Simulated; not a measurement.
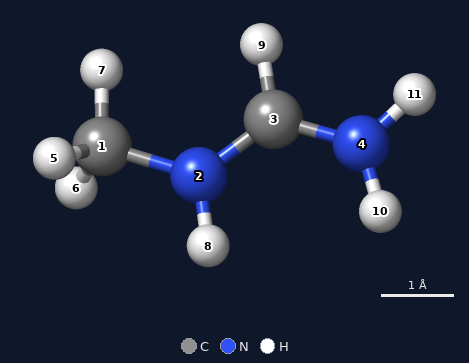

The input geometry (ball-and-stick view, seen at a tilt; atoms are numbered from 1 in the order of the input). Bond lengths as drawn: C–H 1.10 Å, C–N 1.30 to 1.46 Å and H–N 1.01 to 1.02 Å.

C$_{2}$H$_{7}$N$_{2}$ (charge +1): nudged elastic band

- system: C$_{2}$H$_{7}$N$_{2}$, charge +1, SMILES CN[CH+]N
- method: RKS PBE0/def2-SVP

It belongs to a series of runs on one base structure; here: band between the two ends. Figures and captions count atoms from 1; the log counts them from 0 in places.

**Input**
```yaml
crystal:
  periodic: [false, false, false]
  atoms:
    - { symbol: C, position_ang: [-0.673742, 1.54606, 0.102356] }
    - { symbol: "N", position_ang: [-0.515922, 0.098901, 0.057764] }
    - { symbol: C, position_ang: [0.624087, -0.52128, -0.077789] }
    - { symbol: "N", position_ang: [0.793586, -1.823529, -0.120338] }
    - { symbol: H, position_ang: [-1.123667, 1.844966, 1.059343] }
    - { symbol: H, position_ang: [-1.319697, 1.878329, -0.722215] }
    - { symbol: H, position_ang: [0.307645, 2.026371, 0.003261] }
    - { symbol: H, position_ang: [-1.368926, -0.453178, 0.139973] }
    - { symbol: H, position_ang: [1.523122, 0.099595, -0.163918] }
    - { symbol: H, position_ang: [0.02739, -2.487503, -0.049985] }
    - { symbol: H, position_ang: [1.726135, -2.208731, -0.228472] }
total_charge: 1
basis:
  gaussian: { orbitals: def2-SVP }
hamiltonian:
  xc: pbe0
neb:
  order_check: false
  images: 5
  f_tol: 0.05
  max_iterations: 60
  spring: 20.0
  final_atoms:
    - { symbol: C, position_ang: [-0.67373179, 1.54603707, 0.10228082] }
    - { symbol: "N", position_ang: [-0.51595528, 0.09886014, 0.0577106] }
    - { symbol: C, position_ang: [0.62425454, -0.52112598, -0.07765141] }
    - { symbol: "N", position_ang: [0.79347256, -1.823452, -0.12044159] }
    - { symbol: H, position_ang: [-1.12332733, 1.84489758, 1.05942194] }
    - { symbol: H, position_ang: [-1.31997891, 1.87817646, -0.72209136] }
    - { symbol: H, position_ang: [0.3076394, 2.0263045, 0.0028703] }
    - { symbol: H, position_ang: [-1.36886546, -0.45332122, 0.14002935] }
    - { symbol: H, position_ang: [1.52337982, 0.09967334, -0.16358485] }
    - { symbol: H, position_ang: [1.72594056, -2.20877269, -0.22884327] }
    - { symbol: H, position_ang: [0.02718287, -2.4872762, -0.04972054] }
  initial_path:
    images:
      - { positions_ang: [[-0.673742, 1.54606, 0.102356], [-0.515922, 0.098901, 0.057764], [0.624087, -0.52128, -0.077789], [0.793586, -1.823529, -0.120338], [-1.123667, 1.844966, 1.059343], [-1.319697, 1.878329, -0.722215], [0.307645, 2.026371, 0.003261], [-1.368926, -0.453178, 0.139973], [1.523122, 0.099595, -0.163918], [0.02739, -2.487503, -0.049985], [1.726135, -2.208731, -0.228472]] }
      - { positions_ang: [[-0.67001999, 1.54203661, 0.10645769], [-0.50367272, 0.10010082, 0.08283782], [0.62433183, -0.51892686, -0.1038959], [0.7906872, -1.82079701, -0.12607975], [-1.06667689, 1.85786695, 1.07480225], [-1.36459179, 1.85141568, -0.6770864], [0.29064513, 2.02819024, -0.05895413], [-1.34602747, -0.44721231, 0.22597673], [1.50902549, 0.0977196, -0.25385422], [0.2226501, -2.45449849, -0.35113727], [1.51366012, -2.23589422, 0.08091318]] }
      - { positions_ang: [[-0.66629798, 1.53801322, 0.11055937], [-0.49142344, 0.10130063, 0.10791164], [0.62457665, -0.51657371, -0.1300028], [0.78778841, -1.81806502, -0.13182149], [-1.00968678, 1.87076789, 1.0902615], [-1.40948658, 1.82450235, -0.6319578], [0.27364526, 2.03000947, -0.12116926], [-1.32312895, -0.44124661, 0.31198046], [1.49492897, 0.09584419, -0.34379044], [0.4179102, -2.42149398, -0.65228955], [1.30118523, -2.26305744, 0.39029836]] }
      - { positions_ang: [[-0.66257598, 1.53398984, 0.11466106], [-0.47917416, 0.10250045, 0.13298546], [0.62482148, -0.51422057, -0.15610969], [0.78488961, -1.81533304, -0.13756324], [-0.95269668, 1.88366884, 1.10572075], [-1.45438137, 1.79758903, -0.58682919], [0.25664539, 2.03182871, -0.18338439], [-1.30023042, -0.43528092, 0.39798419], [1.48083246, 0.09396879, -0.43372666], [0.6131703, -2.38848947, -0.95344182], [1.08871035, -2.29022066, 0.69968353]] }
      - { positions_ang: [[-0.66629458, 1.53800558, 0.11053431], [-0.49143453, 0.10128701, 0.10789384], [0.6246325, -0.51652237, -0.12995693], [0.7877506, -1.81803936, -0.13185602], [-1.00957356, 1.87074509, 1.09028781], [-1.40958055, 1.8244515, -0.63191658], [0.2736434, 2.0299873, -0.12129949], [-1.32310877, -0.44129435, 0.31199924], [1.49501491, 0.09587031, -0.34367939], [0.98409372, -2.32858388, -0.71190897], [0.73486786, -2.35590584, 0.44988217]] }
      - { positions_ang: [[-0.67001319, 1.54202132, 0.10640757], [-0.50369491, 0.10007358, 0.08280222], [0.62444352, -0.51882417, -0.10380417], [0.79061158, -1.82074568, -0.1261488], [-1.06645044, 1.85782133, 1.07485488], [-1.36477973, 1.85131398, -0.67700397], [0.2906414, 2.0281459, -0.0592146], [-1.34598711, -0.44730779, 0.2260143], [1.50919737, 0.09777182, -0.25363212], [1.35501714, -2.26867828, -0.47037612], [0.38102537, -2.42159102, 0.20008082]] }
      - { positions_ang: [[-0.67373179, 1.54603707, 0.10228082], [-0.51595528, 0.09886014, 0.0577106], [0.62425454, -0.52112598, -0.07765141], [0.79347256, -1.823452, -0.12044159], [-1.12332733, 1.84489758, 1.05942194], [-1.31997891, 1.87817646, -0.72209136], [0.3076394, 2.0263045, 0.0028703], [-1.36886546, -0.45332122, 0.14002935], [1.52337982, 0.09967334, -0.16358485], [1.72594056, -2.20877269, -0.22884327], [0.02718287, -2.4872762, -0.04972054]] }
```

Launch command:
```bash
dft run input.yaml --threads 1 --pin off --max-ram 2048MiB --backend cpu --events-out ev --progress --plain --runs-dir out
```

**The program's output**
```
Engine: dft, x86_64-unknown-linux-gnu
Functional definition: PBE0
  parameter a = 0.25
  parameter kappa = 0.804
  parameter beta = 0.06672455060314922
  exchange = (1 - a)*pbe_x(kappa = kappa, mu = beta*pi^2/3) + a*exact_x
  correlation = pbe_c(beta = beta)
1042 factors; integrals over basis functions are off by at most 3.4e-4 eV
mean field evaluation 1: about -5141.9205 eV, gradient 6.9e1 eV
mean field evaluation 2: about -5140.3189 eV, gradient 7.4e1 eV
mean field evaluation 4: about -5152.2499 eV, gradient 3.5e0 eV
mean field evaluation 8: about -5152.2776 eV, gradient 2.1e-2 eV
mean field -5152.27760666 eV, -189.3427097054 hartree, gradient 4.3e-5 eV, S^2 0.000000; 0 other end points of the search recorded, 0 dependent functions left out
the calculation of the forces begins
reference -5152.27763038 eV, -189.3427105774 hartree; 16, 16 occupied and 75, 75 virtual orbitals, 1042 factors
1042 factors; integrals over basis functions are off by at most 4.5e-4 eV
mean field evaluation 16: about -5140.3175 eV, gradient 7.4e1 eV
mean field -5152.27760856 eV, -189.3427097755 hartree, gradient 4.3e-5 eV, S^2 0.000000; 0 other end points of the search recorded, 0 dependent functions left out
[... from here on the field's lines of each further geometry are left out, up to the last ...]
NEB iter   1: max|band force component| = 2.405e1 eV/Å  barrier→ = 5.0949 eV  barrier← = 5.0949 eV  Δτ_max = 0.1987 Å  (165 SCF iters)
NEB iter   2: max|band force component| = 1.714e0 eV/Å  barrier→ = 1.2128 eV  barrier← = 1.2128 eV  Δτ_max = 0.1342 Å  (144 SCF iters)
NEB iter   3: max|band force component| = 1.141e0 eV/Å  barrier→ = 1.0861 eV  barrier← = 1.0861 eV  Δτ_max = 0.2000 Å  (125 SCF iters)
NEB iter   4: max|band force component| = 1.485e0 eV/Å  barrier→ = 1.1148 eV  barrier← = 1.1148 eV  Δτ_max = 0.0997 Å  (142 SCF iters)
NEB iter   5: max|band force component| = 2.807e-1 eV/Å  barrier→ = 1.0166 eV  barrier← = 1.0166 eV  CI = image 3  Δτ_max = 0.0261 Å  (126 SCF iters)
NEB iter   6: max|band force component| = 1.200e-1 eV/Å  barrier→ = 1.0146 eV  barrier← = 1.0146 eV  CI = image 3  Δτ_max = 0.0113 Å  (127 SCF iters)
NEB iter   7: max|band force component| = 5.724e-2 eV/Å  barrier→ = 1.0143 eV  barrier← = 1.0143 eV  CI = image 3  Δτ_max = 0.0067 Å  (118 SCF iters)
the calculation of the forces begins
reference -5152.14404838 eV, -189.3378015292 hartree; 16, 16 occupied and 75, 75 virtual orbitals, 1042 factors
1042 factors; integrals over basis functions are off by at most 4.9e-4 eV
mean field -5151.26336505 eV, -189.3054370138 hartree, gradient 1.2e-5 eV, S^2 0.000000; 1 other end points of the search recorded, 0 dependent functions left out
the calculation of the forces begins
reference -5151.26338798 eV, -189.3054378566 hartree; 16, 16 occupied and 75, 75 virtual orbitals, 1042 factors
NEB iter   8: max|band force component| = 2.630e-2 eV/Å  barrier→ = 1.0142 eV  barrier← = 1.0142 eV  CI = image 3  Δτ_max = 0.0000 Å  (232 SCF iters)
```

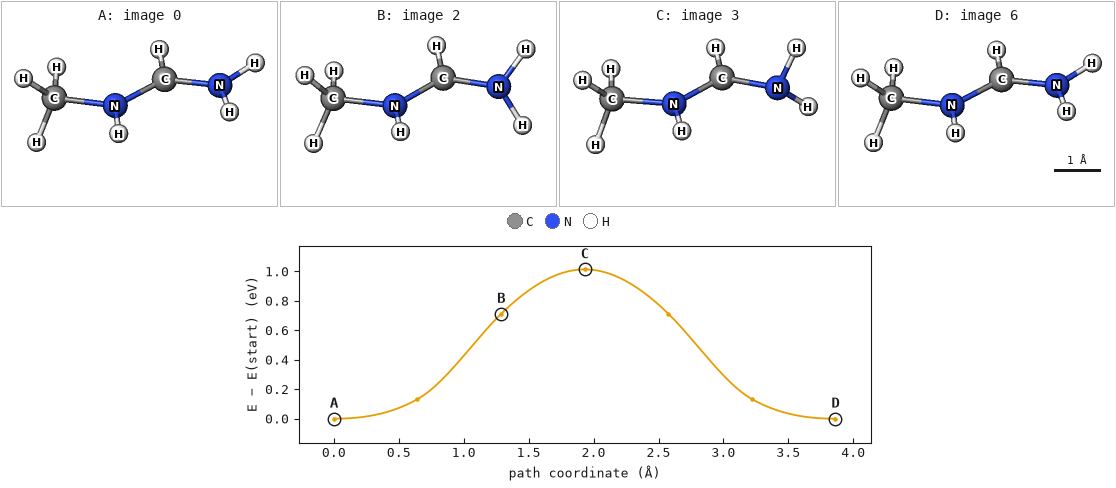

Images of the last band (counted from 0; ball-and-stick, seen at a tilt) above the energy along the path; the line is a cubic interpolation that uses the forces. The highest image is number 3, 1.014 eV above the start and 1.014 eV above the end (the climbing image); start and end have the same energy. The path is 3.86 Å long. The band converged in 8 iterations.

```
Total energy: -5151.26338798 eV, -189.3054378566 hartree
Atom 0 at    -0.657963     1.566983     0.110976 Å, force    -0.000008    -0.002120    -0.001592 eV/Å
Atom 1 at    -0.491017     0.124782     0.135949 Å, force    -0.005891     0.001358     0.004460 eV/Å
Atom 2 at     0.572342    -0.539074    -0.138378 Å, force    -0.000670    -0.009643    -0.007536 eV/Å
Atom 3 at     0.539365    -1.915049    -0.058382 Å, force     0.000714     0.005878     0.004310 eV/Å
Atom 4 at    -0.950881     1.911738     1.112987 Å, force    -0.000582    -0.000315     0.000550 eV/Å
Atom 5 at    -1.455395     1.823305    -0.601047 Å, force    -0.000403     0.001188    -0.000842 eV/Å
Atom 6 at     0.280829     2.046943    -0.190114 Å, force     0.000802     0.000958     0.000077 eV/Å
Atom 7 at    -1.299014    -0.452678     0.399917 Å, force     0.003636     0.002701     0.000260 eV/Å
Atom 8 at     1.463202     0.046260    -0.427669 Å, force     0.001874     0.003810     0.002672 eV/Å
Atom 9 at     0.770473    -2.347044    -0.957809 Å, force     0.000585    -0.001385    -0.001052 eV/Å
Atom 10 at     1.228071    -2.266166     0.613552 Å, force    -0.000056    -0.002429    -0.001307 eV/Å
Dipole moment:     0.184470     0.052902    -0.056499 e Å
this run last wrote the band of iteration 8 to [file]
```

**The last band as extended XYZ (Å, eV, eV/Å)**
```
11
Properties=species:S:1:pos:R:3:forces:R:3 image=0 energy=-5152.27761
C    -0.6737    1.5461    0.1024    0.0023   0.0009  -0.0014
N    -0.5159    0.0989    0.0578   -0.0080  -0.0023  -0.0003
C     0.6241   -0.5213   -0.0778    0.0073   0.0044   0.0011
N     0.7936   -1.8235   -0.1203   -0.0030  -0.0018  -0.0010
H    -1.1237    1.8450    1.0593    0.0000  -0.0006   0.0002
H    -1.3197    1.8783   -0.7222   -0.0001  -0.0003  -0.0002
H     0.3076    2.0264    0.0033   -0.0003  -0.0005   0.0004
H    -1.3689   -0.4532    0.1400    0.0009   0.0000   0.0006
H     1.5231    0.0996   -0.1639    0.0010   0.0002   0.0004
H     0.0274   -2.4875   -0.0500    0.0000  -0.0004   0.0008
H     1.7261   -2.2087   -0.2285    0.0000   0.0003  -0.0008
11
Properties=species:S:1:pos:R:3:forces:R:3 image=1 energy=-5152.14509
C    -0.6746    1.5497    0.0806   -0.0008  -0.0091  -0.0058
N    -0.5164    0.1013    0.0559   -0.0136  -0.0110  -0.0382
C     0.6249   -0.5227   -0.0323    0.0227   0.0035   0.0421
N     0.7829   -1.8278   -0.1236    0.1075   0.0521  -0.0868
H    -0.9422    1.8866    1.0928   -0.0169  -0.0178  -0.0048
H    -1.4689    1.8428   -0.6184    0.0155   0.0099  -0.0195
H     0.2617    2.0303   -0.2289    0.0007  -0.0051   0.0131
H    -1.3595   -0.4542    0.1967   -0.0398  -0.0038  -0.1555
H     1.5323    0.0928   -0.0350    0.0262   0.0112   0.1972
H     0.0701   -2.4646   -0.4630   -0.2619  -0.0413   0.3389
H     1.6897   -2.2342    0.0753    0.1604   0.0114  -0.2808
11
Properties=species:S:1:pos:R:3:forces:R:3 image=2 energy=-5151.56557
C    -0.6698    1.5593    0.0810   -0.0158  -0.0103  -0.0463
N    -0.5086    0.1142    0.0847   -0.0302  -0.0178  -0.0776
C     0.6035   -0.5278   -0.0668    0.0495   0.0166   0.1080
N     0.6682   -1.8740   -0.0294    0.1793   0.0672   0.0409
H    -0.9497    1.8945    1.0917   -0.0178  -0.0352  -0.0324
H    -1.4651    1.8399   -0.6214    0.0013   0.0317  -0.0437
H     0.2706    2.0392   -0.2163   -0.0071  -0.0090  -0.0141
H    -1.3279   -0.4520    0.3199   -0.0518   0.0006  -0.1450
H     1.5109    0.0807   -0.1996    0.0769   0.0516   0.3567
H     0.3580   -2.4181   -0.8309   -0.5711  -0.0982   0.1762
H     1.5099   -2.2560    0.3871    0.3868   0.0030  -0.3226
11
Properties=species:S:1:pos:R:3:forces:R:3 image=3 energy=-5151.26336
C    -0.6580    1.5670    0.1110    0.0000  -0.0021  -0.0016
N    -0.4910    0.1248    0.1359   -0.0059   0.0014   0.0045
C     0.5723   -0.5391   -0.1384   -0.0007  -0.0096  -0.0075
N     0.5394   -1.9150   -0.0584    0.0007   0.0059   0.0043
H    -0.9509    1.9117    1.1130   -0.0006  -0.0003   0.0006
H    -1.4554    1.8233   -0.6010   -0.0004   0.0012  -0.0008
H     0.2808    2.0469   -0.1901    0.0008   0.0010   0.0001
H    -1.2990   -0.4527    0.3999    0.0036   0.0027   0.0003
H     1.4632    0.0463   -0.4277    0.0019   0.0038   0.0027
H     0.7705   -2.3470   -0.9578    0.0006  -0.0014  -0.0011
H     1.2281   -2.2662    0.6136   -0.0001  -0.0024  -0.0013
11
Properties=species:S:1:pos:R:3:forces:R:3 image=4 energy=-5151.56427
C    -0.6559    1.5614    0.1362    0.0050  -0.0074   0.0462
N    -0.4956    0.1163    0.1396    0.0082  -0.0157   0.0864
C     0.5783   -0.5312   -0.1751   -0.0021   0.0035  -0.1247
N     0.6356   -1.8785   -0.1641    0.1351   0.0779  -0.1203
H    -1.0599    1.8902    1.1023    0.0193   0.0341   0.0366
H    -1.3593    1.8449   -0.6618   -0.0017  -0.0317   0.0389
H     0.3128    2.0441   -0.0418    0.0009  -0.0088   0.0176
H    -1.3285   -0.4512    0.3167    0.0147   0.0094   0.1550
H     1.4452    0.0714   -0.4858   -0.0859   0.0313  -0.3544
H     1.2131   -2.2932   -0.8869    0.4915   0.0102   0.1225
H     0.7142   -2.3742    0.7206   -0.5850  -0.1029   0.0962
11
Properties=species:S:1:pos:R:3:forces:R:3 image=5 energy=-5152.14402
C    -0.6650    1.5505    0.1305    0.0019  -0.0099   0.0165
N    -0.5067    0.1020    0.1130   -0.0012  -0.0133   0.0298
C     0.6023   -0.5238   -0.1664    0.0133   0.0023  -0.0475
N     0.7812   -1.8289   -0.1232    0.1270   0.0702   0.0469
H    -1.1881    1.8491    1.0485    0.0211   0.0159   0.0129
H    -1.2481    1.8818   -0.7412   -0.0150  -0.0247   0.0084
H     0.3208    2.0314    0.1143   -0.0027  -0.0057  -0.0105
H    -1.3502   -0.4530    0.2532    0.0096  -0.0011   0.1618
H     1.4628    0.0902   -0.4583   -0.0413   0.0075  -0.1979
H     1.5753   -2.2374   -0.6023    0.2422   0.0067   0.2184
H     0.2157   -2.4618    0.4321   -0.3549  -0.0478  -0.2387
11
Properties=species:S:1:pos:R:3:forces:R:3 image=6 energy=-5152.27761
C    -0.6737    1.5460    0.1023    0.0012  -0.0007  -0.0002
N    -0.5160    0.0989    0.0577   -0.0008   0.0000   0.0003
C     0.6243   -0.5211   -0.0777    0.0006  -0.0004  -0.0001
N     0.7935   -1.8235   -0.1204   -0.0003   0.0012   0.0001
H    -1.1233    1.8449    1.0594   -0.0003   0.0004   0.0004
H    -1.3200    1.8782   -0.7221   -0.0002   0.0004  -0.0004
H     0.3076    2.0263    0.0029   -0.0005  -0.0003   0.0002
H    -1.3689   -0.4533    0.1400    0.0006  -0.0001   0.0000
H     1.5234    0.0997   -0.1636   -0.0002   0.0002  -0.0001
H     1.7259   -2.2088   -0.2288   -0.0001  -0.0003  -0.0001
H     0.0272   -2.4873   -0.0497    0.0000  -0.0003   0.0000
```

**Summary**

- outcome: converged
- highest image above the start: 1.014 eV
- highest image above the end: 1.014 eV
- hardware: 1 thread of Intel Xeon @ 2.50GHz (Skylake/Cascade Lake), 189 GiB of memory available, shared host
- wall time: 3.4 min
- peak memory: 0.18 GiB

**Remarks**

Whether the highest image is a saddle point, and of what order, was not checked.
